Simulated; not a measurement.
# Geometry relaxation, with input and output: Li₂RhH₂C₂ (part 1 of 3)

System: Li₂RhH₂C₂ (R3m, 7 atoms in the cell).
Method: DFT PBE+D3(BJ), scalar-relativistic, plane waves, PAW, no spin polarisation.

The structure was made by a generator, so it may or may not be a known phase.

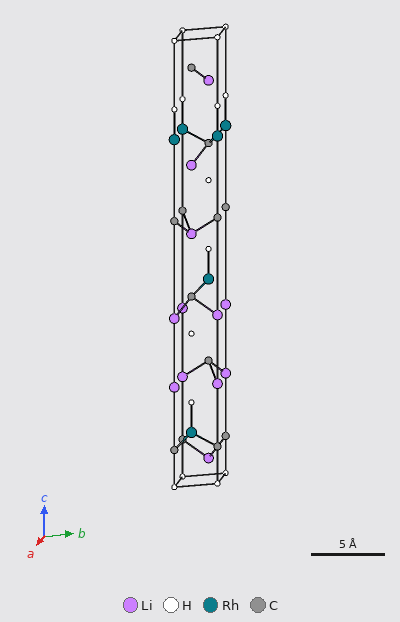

Fig. 1: The input geometry (ball-and-stick view of the cell 3 times as large as that of the calculation, set on its symmetry axes, seen slightly off an axis). An atom can appear more than once, as a periodic image.

## The input
```yaml
crystal:
  lattice:
    - [1.57992073, 0.91216766, 10.53664399]
    - [-1.57992073, 0.91216766, 10.53664399]
    - [0.0, -1.82433532, 10.53664399]
  atoms:
    - { symbol: Li, position: [0.77630376, 0.77630376, 0.77630376] }
    - { symbol: Li, position: [0.62235645, 0.62235645, 0.62235645] }
    - { symbol: H, position: [0.0, 0.0, 0.0] }
    - { symbol: H, position: [0.15394731, 0.15394731, 0.15394731] }
    - { symbol: Rh, position: [0.22145773, 0.22145773, 0.22145773] }
    - { symbol: C, position: [0.40407274, 0.40407274, 0.40407274] }
    - { symbol: C, position: [0.9167921, 0.9167921, 0.9167921] }
basis:
  ecutwfc: 420
kpoints:
  mp_grid: { grid: [6, 6, 6] }
hamiltonian:
  xc: pbe
  dispersion: d3bj
scf:
  occupations: { method: gaussian, width: 0.1 }
  lower_state_search: "off"
output:
  forces: true
  stress: true
  eigenvalues: true
relax:
  adjacent_minimum: "off"
  f_tol: 0.04
  max_steps: 70
  cell: { stress_tol: 0.4 }
```

Run on 1 thread of Intel Xeon @ 2.70GHz, 189 GiB of memory available, shared host.

Command:
```bash
dft run input.yaml --threads 1 --pin off --max-ram 2560MiB --backend cpu --events-out ev --progress --plain --runs-dir out
```

## Log
```
basis.fft_grid_basis auto: the FFT boxes are laid along the combinations [[1, 0, -1], [0, 1, -1], [0, 0, 1]] of the cell's own vectors, 3.160, 3.160 and 10.693 Å long. The dense box has 24×24×72 points. Along the cell's own vectors, as sized, it would have 72×72×72, 9.00 times as many. Of the 6 symmetry operations that the crystal satisfies within crystal.symmetry.tolerance (time reversal apart; of a slab, those that keep its plane) the dense box along the cell's own vectors carries 6, and the one as laid loses 4 of those. basis.fft_grid_basis: typed keeps the cell's own vectors: state it where this run's energies or levels are differenced outside the engine with another run's, or held beside a run that keeps those vectors.
Engine: dft, x86_64-unknown-linux-gnu
Pseudopotentials: kind: paw
Pseudopotential: Li, paw, valence charge 3, recommended cutoff 420 eV (normal), Li.paw
Pseudopotential: H, paw, valence charge 1, recommended cutoff 420 eV (normal), H.paw
Pseudopotential: Rh, paw, valence charge 17, recommended cutoff 420 eV (normal), Rh.paw
Pseudopotential: C, paw, valence charge 4, recommended cutoff 420 eV (normal), C.paw
Functional definition: PBE
  parameter kappa = 0.804
  parameter beta = 0.06672455060314922
  exchange = pbe_x(kappa = kappa, mu = beta*pi^2/3)
  correlation = pbe_c(beta = beta)
Crystal: 7 atoms, lattice volume = 91.109 Å³
Basis set: ecut = 420 eV, 1763 PW (Γ), FFT grids on a1−a3, a2−a3, a3, exchange–correlation on 48×48×144 points (8 copies of the dense FFT grid, shifted against one another)
Bands: 24, of which v1, the nominal top of the filled ones, is band 17 counted from 1 (16 counted from 0)
Symmetry: 6 space group operations
Space group: R3m (ITA 160), of the structure as read, at distance tolerance 4.5e-5 Å
k-points: 32 of 216 (time reversal used)
Non-local potential: Li, projectors of the file, l = 0: 3, l = 1: 2, l = 2: 1
Non-local potential: H, projectors of the file, l = 0: 2, l = 1: 1
Non-local potential: Rh, projectors of the file, l = 0: 3, l = 1: 2, l = 2: 2, l = 3: 1
Non-local potential: C, projectors of the file, l = 0: 2, l = 1: 2, l = 2: 1
PAW form: soft (Blöchl's): semilocal exchange-correlation on the pseudo side does not see the compensation charge
PAW one-centre angular grid: Li, 110 points (default); XC on 64 Gauss nodes
PAW one-centre angular grid: H, 110 points (default); XC on 64 Gauss nodes
PAW one-centre angular grid: Rh, 590 points (default); XC on 64 Gauss nodes
PAW one-centre angular grid: C, 110 points (default); XC on 64 Gauss nodes
Initial density: superposition of atomic densities (neutral atoms: chi_scale 0, normalization atom), corrected by the library's trained network
Initial wavefunctions: pseudopotential atomic-orbital guess
Functional: x = pbe(κ = 0.804, μ = 0.2195149727645171), c = pbe(β = 0.06672455060314922)
SCF iter   1: F=—  HF=-7338.907201 eV  |F-HF|=—  |Δ(HF+E_count)|=         —  Δρ=1.47e-2  dr2=4.54e-1  ethr=1.77e-3  ⟨swp⟩=6.9  Hψ=3594  notcnv=0
preconditioner: auto → none  [metal: Δε(μ)=0.046 eV  Ē_g=7.573 eV  σ=0.100 eV  W_gap=0.25  n_scr=6 (ndim 8)  ℏωp=17.8 eV  f_vac=0.002  D(μ)=4.81/eV (n_scr^D=52)  sad-step TF]
SCF iter   2: F=—  HF=-7338.896654 eV  |F-HF|=—  |Δ(HF+E_count)|=   1.05e-2  Δρ=9.45e-3  dr2=3.23e-1  ethr=1.38e-3  ⟨swp⟩=1.0  Hψ=1024  notcnv=0
SCF iter   3: F=—  HF=-7338.883798 eV  |F-HF|=—  |Δ(HF+E_count)|=   1.29e-2  Δρ=2.92e-3  dr2=1.10e-2  ethr=9.78e-4  ⟨swp⟩=1.0  Hψ=704  notcnv=0
SCF iter   4: F=—  HF=-7338.886534 eV  |F-HF|=—  |Δ(HF+E_count)|=   2.74e-3  Δρ=2.08e-3  dr2=3.27e-2  ethr=3.33e-5  ⟨swp⟩=2.0  Hψ=977  notcnv=0
SCF iter   5: F=—  HF=-7338.883995 eV  |F-HF|=—  |Δ(HF+E_count)|=   2.54e-3  Δρ=6.84e-4  dr2=3.41e-3  ethr=3.33e-5  ⟨swp⟩=2.0  Hψ=1103  notcnv=0  defer=9
SCF iter   6: F=—  HF=-7338.883810 eV  |F-HF|=—  |Δ(HF+E_count)|=   1.85e-4  Δρ=1.86e-4  dr2=2.69e-5  ethr=1.03e-5  ⟨swp⟩=1.0  Hψ=735  notcnv=0  defer=9
SCF iter   7: F=—  HF=-7338.883813 eV  |F-HF|=—  |Δ(HF+E_count)|=   3.35e-6  Δρ=6.24e-5  dr2=4.22e-6  ethr=8.15e-8  ⟨swp⟩=2.0  Hψ=1021  notcnv=0  defer=9
SCF iter   8: F=—  HF=-7338.883814 eV  |F-HF|=—  |Δ(HF+E_count)|=   5.81e-7  Δρ=1.71e-5  dr2=2.03e-7  ethr=1.28e-8  ⟨swp⟩=2.1  Hψ=973  notcnv=0  defer=9
SCF iter   9: F=-7338.883814 eV  HF=-7338.883814 eV  |F-HF|=2.86e-9  |Δ(HF+E_count)|=   7.40e-8  Δρ=6.49e-6  dr2=3.52e-8  ethr=3.03e-10  ⟨swp⟩=8.5  Hψ=3104  notcnv=0
SCF 1 converged in 9 iterations: F = -7338.883814 eV  dr2 = 3.52e-8
  greatest PAW one-centre occupation: 1.000 electrons in one spin orbital (limit 2), on the Rh atom at site 4 (counted from 0), in its partial waves of l = 0
relax step   1: F+E_penalty+E_count = -7338.88381403 eV  Δ(F+E_penalty+E_count) = +0.000e0 eV  max|allowed force component| = 1.844e0 eV/Å  Δτ_max = 0.0000 Å  P = -12.321 GPa  Ω = 91.109 Å³  (9 SCF iters, dr2 threshold 1.00e-7 eV, accepted)
Crystal: 7 atoms, lattice volume = 82.270 Å³
Basis set: ecut = 420 eV, 1605 PW (Γ), FFT grids on a1−a3, a2−a3, a3, exchange–correlation on 48×48×144 points (8 copies of the dense FFT grid, shifted against one another)
Initial density: handed on by an earlier stage of this run
Initial wavefunctions: those handed on with the density
SCF iter   1: F=—  HF=-7339.970547 eV  |F-HF|=—  |Δ(HF+E_count)|=         —  Δρ=2.68e-2  dr2=1.20e0  ethr=3.10e-3  ⟨swp⟩=4.8  Hψ=3093  notcnv=0
preconditioner: auto → none  [metal: Δε(μ)=0.006 eV  Ē_g=8.062 eV  σ=0.100 eV  W_gap=0.04  n_scr=6 (ndim 8)  ℏωp=18.8 eV  f_vac=0.000  D(μ)=4.39/eV (n_scr^D=44)]
SCF iter   2: F=—  HF=-7339.900886 eV  |F-HF|=—  |Δ(HF+E_count)|=   6.97e-2  Δρ=9.36e-3  dr2=1.03e-1  ethr=3.10e-3  ⟨swp⟩=1.1  Hψ=1026  notcnv=0
SCF iter   3: F=—  HF=-7339.896262 eV  |F-HF|=—  |Δ(HF+E_count)|=   4.62e-3  Δρ=3.81e-3  dr2=7.85e-2  ethr=3.13e-4  ⟨swp⟩=2.4  Hψ=1096  notcnv=0  defer=58
SCF iter   4: F=—  HF=-7339.889075 eV  |F-HF|=—  |Δ(HF+E_count)|=   7.19e-3  Δρ=1.37e-3  dr2=2.46e-3  ethr=2.38e-4  ⟨swp⟩=1.4  Hψ=801  notcnv=0  defer=59
SCF iter   5: F=—  HF=-7339.889101 eV  |F-HF|=—  |Δ(HF+E_count)|=   2.66e-5  Δρ=4.20e-4  dr2=7.31e-5  ethr=7.47e-6  ⟨swp⟩=1.0  Hψ=724  notcnv=0  defer=60
SCF iter   6: F=—  HF=-7339.889115 eV  |F-HF|=—  |Δ(HF+E_count)|=   1.41e-5  Δρ=1.21e-4  dr2=2.48e-5  ethr=2.22e-7  ⟨swp⟩=2.6  Hψ=1068  notcnv=0  defer=63
SCF iter   7: F=—  HF=-7339.889118 eV  |F-HF|=—  |Δ(HF+E_count)|=   3.06e-6  Δρ=2.94e-5  dr2=8.94e-7  ethr=7.52e-8  ⟨swp⟩=1.0  Hψ=704  notcnv=0  defer=63
SCF iter   8: F=-7339.889118 eV  HF=-7339.889118 eV  |F-HF|=2.51e-8  |Δ(HF+E_count)|=   1.28e-7  Δρ=8.15e-6  dr2=5.98e-8  ethr=2.12e-9  ⟨swp⟩=8.9  Hψ=2911  notcnv=0
SCF 2 converged in 8 iterations: F = -7339.889118 eV  dr2 = 5.98e-8
relax step   2: F+E_penalty+E_count = -7339.88911846 eV  Δ(F+E_penalty+E_count) = -1.005e0 eV  max|allowed force component| = 8.752e-1 eV/Å  Δτ_max = 0.1090 Å  P = -9.195 GPa  Ω = 82.270 Å³  energy of the carried Pulay correction = +8.675e-3 eV  (8 SCF iters, dr2 threshold 7.00e-7 eV, accepted)
Crystal: 7 atoms, lattice volume = 74.797 Å³
Basis set: ecut = 420 eV, 1411 PW (Γ), FFT grids on a1−a3, a2−a3, a3, exchange–correlation on 48×48×144 points (8 copies of the dense FFT grid, shifted against one another)
iter 1 solved again at ethr=2.12e-3 eV; its pass at ethr=3.10e-3 eV (dr2=7.00e-1 eV) is discarded
SCF iter   1: F=—  HF=-7340.575715 eV  |F-HF|=—  |Δ(HF+E_count)|=         —  Δρ=2.36e-2  dr2=7.00e-1  ethr=2.12e-3  ⟨swp⟩=1.0  Hψ=4107  notcnv=0
preconditioner: auto → none  [metal: Δε(μ)=0.022 eV  Ē_g=8.587 eV  σ=0.100 eV  W_gap=0.13  n_scr=6 (ndim 8)  ℏωp=19.7 eV  f_vac=0.000  D(μ)=3.56/eV (n_scr^D=38)]
SCF iter   2: F=—  HF=-7340.522655 eV  |F-HF|=—  |Δ(HF+E_count)|=   5.31e-2  Δρ=8.65e-3  dr2=6.86e-2  ethr=2.12e-3  ⟨swp⟩=1.3  Hψ=777  notcnv=0
SCF iter   3: F=—  HF=-7340.516641 eV  |F-HF|=—  |Δ(HF+E_count)|=   6.01e-3  Δρ=1.73e-3  dr2=8.12e-3  ethr=2.08e-4  ⟨swp⟩=1.0  Hψ=904  notcnv=0
SCF iter   4: F=—  HF=-7340.516275 eV  |F-HF|=—  |Δ(HF+E_count)|=   3.66e-4  Δρ=8.30e-4  dr2=2.08e-3  ethr=2.46e-5  ⟨swp⟩=1.6  Hψ=836  notcnv=0
SCF iter   5: F=—  HF=-7340.516054 eV  |F-HF|=—  |Δ(HF+E_count)|=   2.21e-4  Δρ=2.88e-4  dr2=2.80e-5  ethr=6.29e-6  ⟨swp⟩=1.4  Hψ=774  notcnv=0
SCF iter   6: F=—  HF=-7340.516066 eV  |F-HF|=—  |Δ(HF+E_count)|=   1.22e-5  Δρ=7.81e-5  dr2=4.38e-6  ethr=8.49e-8  ⟨swp⟩=2.5  Hψ=994  notcnv=0
SCF iter   7: F=-7340.516067 eV  HF=-7340.516067 eV  |F-HF|=3.07e-9  |Δ(HF+E_count)|=   1.61e-6  Δρ=1.64e-5  dr2=1.31e-7  ethr=2.12e-9  ⟨swp⟩=7.9  Hψ=3413  notcnv=0
SCF 3 converged in 7 iterations: F = -7340.516067 eV  dr2 = 1.31e-7
relax step   3: F+E_penalty+E_count = -7340.51606745 eV  Δ(F+E_penalty+E_count) = -6.269e-1 eV  max|allowed force component| = 1.059e0 eV/Å  Δτ_max = 0.1138 Å  P = -4.442 GPa  Ω = 74.797 Å³  energy of the carried Pulay correction = +1.673e-2 eV  (7 SCF iters, dr2 threshold 7.00e-7 eV, accepted)
Crystal: 7 atoms, lattice volume = 69.002 Å³
Basis set: ecut = 420 eV, 1297 PW (Γ), FFT grids on a1−a3, a2−a3, a3, exchange–correlation on 48×48×144 points (8 copies of the dense FFT grid, shifted against one another)
SCF iter   1: F=—  HF=-7341.284773 eV  |F-HF|=—  |Δ(HF+E_count)|=         —  Δρ=2.48e-2  dr2=1.66e0  ethr=3.10e-3  ⟨swp⟩=4.9  Hψ=3102  notcnv=0
preconditioner: auto → none  [metal: Δε(μ)=0.020 eV  Ē_g=8.930 eV  σ=0.100 eV  W_gap=0.11  n_scr=6 (ndim 8)  ℏωp=20.5 eV  f_vac=0.000  D(μ)=4.01/eV (n_scr^D=44)]
SCF iter   2: F=—  HF=-7341.202596 eV  |F-HF|=—  |Δ(HF+E_count)|=   8.22e-2  Δρ=9.12e-3  dr2=1.24e-1  ethr=3.10e-3  ⟨swp⟩=1.0  Hψ=1024  notcnv=0  defer=3
SCF iter   3: F=—  HF=-7341.194653 eV  |F-HF|=—  |Δ(HF+E_count)|=   7.94e-3  Δρ=5.00e-3  dr2=7.27e-2  ethr=3.76e-4  ⟨swp⟩=2.2  Hψ=1000  notcnv=0  defer=64
SCF iter   4: F=—  HF=-7341.187694 eV  |F-HF|=—  |Δ(HF+E_count)|=   6.96e-3  Δρ=1.46e-3  dr2=1.65e-3  ethr=2.20e-4  ⟨swp⟩=1.4  Hψ=737  notcnv=0  defer=64
SCF iter   5: F=—  HF=-7341.187688 eV  |F-HF|=—  |Δ(HF+E_count)|=   5.88e-6  Δρ=5.36e-4  dr2=1.02e-4  ethr=5.00e-6  ⟨swp⟩=1.8  Hψ=870  notcnv=0  defer=65
SCF iter   6: F=—  HF=-7341.187729 eV  |F-HF|=—  |Δ(HF+E_count)|=   4.14e-5  Δρ=1.31e-4  dr2=1.35e-5  ethr=3.08e-7  ⟨swp⟩=2.2  Hψ=1038  notcnv=0  defer=65
SCF iter   7: F=—  HF=-7341.187733 eV  |F-HF|=—  |Δ(HF+E_count)|=   3.94e-6  Δρ=5.29e-5  dr2=1.48e-6  ethr=4.08e-8  ⟨swp⟩=1.4  Hψ=763  notcnv=0  defer=65
SCF iter   8: F=-7341.187734 eV  HF=-7341.187734 eV  |F-HF|=1.10e-8  |Δ(HF+E_count)|=   1.04e-6  Δρ=9.42e-6  dr2=3.68e-8  ethr=2.12e-9  ⟨swp⟩=9.0  Hψ=3342  notcnv=0
SCF 4 converged in 8 iterations: F = -7341.187734 eV  dr2 = 3.68e-8
relax step   4: F+E_penalty+E_count = -7341.18773408 eV  Δ(F+E_penalty+E_count) = -6.717e-1 eV  max|allowed force component| = 1.492e0 eV/Å  Δτ_max = 0.1848 Å  P = -2.485 GPa  Ω = 69.002 Å³  energy of the carried Pulay correction = +2.350e-2 eV  (8 SCF iters, dr2 threshold 7.00e-7 eV, accepted)
Crystal: 7 atoms, lattice volume = 65.353 Å³
Basis set: ecut = 420 eV, 1259 PW (Γ), FFT grids on a1−a3, a2−a3, a3, exchange–correlation on 48×48×144 points (8 copies of the dense FFT grid, shifted against one another)
SCF iter   1: F=—  HF=-7341.978830 eV  |F-HF|=—  |Δ(HF+E_count)|=         —  Δρ=2.57e-2  dr2=1.88e0  ethr=3.10e-3  ⟨swp⟩=4.9  Hψ=3119  notcnv=0
preconditioner: auto → none  [metal: Δε(μ)=0.063 eV  Ē_g=9.268 eV  σ=0.100 eV  W_gap=0.33  n_scr=6 (ndim 8)  ℏωp=21.0 eV  f_vac=0.000  D(μ)=2.17/eV (n_scr^D=6)]
SCF iter   2: F=—  HF=-7341.850648 eV  |F-HF|=—  |Δ(HF+E_count)|=   1.28e-1  Δρ=8.77e-3  dr2=7.59e-2  ethr=3.10e-3  ⟨swp⟩=1.1  Hψ=1026  notcnv=0  defer=14
SCF iter   3: F=—  HF=-7341.841740 eV  |F-HF|=—  |Δ(HF+E_count)|=   8.91e-3  Δρ=4.71e-3  dr2=4.75e-2  ethr=2.30e-4  ⟨swp⟩=2.1  Hψ=958  notcnv=0  defer=67
SCF iter   4: F=—  HF=-7341.839248 eV  |F-HF|=—  |Δ(HF+E_count)|=   2.49e-3  Δρ=2.04e-3  dr2=1.33e-2  ethr=1.44e-4  ⟨swp⟩=1.1  Hψ=703  notcnv=0  defer=67
SCF iter   5: F=—  HF=-7341.838704 eV  |F-HF|=—  |Δ(HF+E_count)|=   5.44e-4  Δρ=5.72e-4  dr2=6.13e-4  ethr=4.04e-5  ⟨swp⟩=1.0  Hψ=699  notcnv=0  defer=67
SCF iter   6: F=—  HF=-7341.838700 eV  |F-HF|=—  |Δ(HF+E_count)|=   4.50e-6  Δρ=2.79e-4  dr2=1.43e-4  ethr=1.86e-6  ⟨swp⟩=1.2  Hψ=772  notcnv=0  defer=69
SCF iter   7: F=—  HF=-7341.838696 eV  |F-HF|=—  |Δ(HF+E_count)|=   3.86e-6  Δρ=1.26e-4  dr2=1.91e-5  ethr=4.34e-7  ⟨swp⟩=1.0  Hψ=699  notcnv=0  defer=69
SCF iter   8: F=—  HF=-7341.838696 eV  |F-HF|=—  |Δ(HF+E_count)|=   8.67e-8  Δρ=4.07e-5  dr2=1.03e-6  ethr=5.78e-8  ⟨swp⟩=1.0  Hψ=699  notcnv=0  defer=69
SCF iter   9: F=-7341.838696 eV  HF=-7341.838696 eV  |F-HF|=4.68e-8  |Δ(HF+E_count)|=   1.22e-7  Δρ=1.32e-5  dr2=1.11e-7  ethr=2.12e-9  ⟨swp⟩=9.1  Hψ=3124  notcnv=0
WARN: dispersion: an atom stands within reach of a switch of its C6 between two reference coordination numbers of its element: through that C6 alone, e_disp changes by 0.025 eV or more while the distances to its neighbours run over a stretch of 0.05 Å that contains this geometry (sites counted from 0 in the run's list of atoms or, in a supercell that it derives, in that cell's: here a list of 7) — site 5 (C): coordination number 3.623 (about 3.30 to 3.94 with every neighbour 0.05 Å farther or nearer), switch near 3.492 between the references 3.984 (weight 0.74) and 2.999 (weight 0.26), e_disp changing by some 0.03 eV. This is how the published method behaves, and the energy and the forces stay consistent. Where you compare this geometry's total energy with another's, compare their components.e_disp too, and, where the geometries are yours to choose, keep both on one side of the switch, which a site's coordination number tells: a relaxation that ends in reach of it can search the other side under relax.adjacent_minimum: search, except where no move that the cell, the constraints and the symmetry allow carries the atom there
SCF 5 converged in 9 iterations: F = -7341.838696 eV  dr2 = 1.11e-7
relax step   5: F+E_penalty+E_count = -7341.83869602 eV  Δ(F+E_penalty+E_count) = -6.510e-1 eV  max|allowed force component| = 1.473e0 eV/Å  Δτ_max = 0.1923 Å  P = -0.353 GPa  Ω = 65.353 Å³  energy of the carried Pulay correction = +2.802e-2 eV  (9 SCF iters, dr2 threshold 7.00e-7 eV, accepted)
Crystal: 7 atoms, lattice volume = 64.205 Å³
Basis set: ecut = 420 eV, 1229 PW (Γ), FFT grids on a1−a3, a2−a3, a3, exchange–correlation on 48×48×144 points (8 copies of the dense FFT grid, shifted against one another)
iter 1 solved again at ethr=2.57e-3 eV; its pass at ethr=3.10e-3 eV (dr2=8.48e-1 eV) is discarded
```

Timing: the PBE+D3(BJ) cell relaxation behind this (7 atoms in its input) took 91 s of wall time on one thread of Intel Xeon at 2.7 GHz. The machine was shared, so the time is rough. The program was a development build.
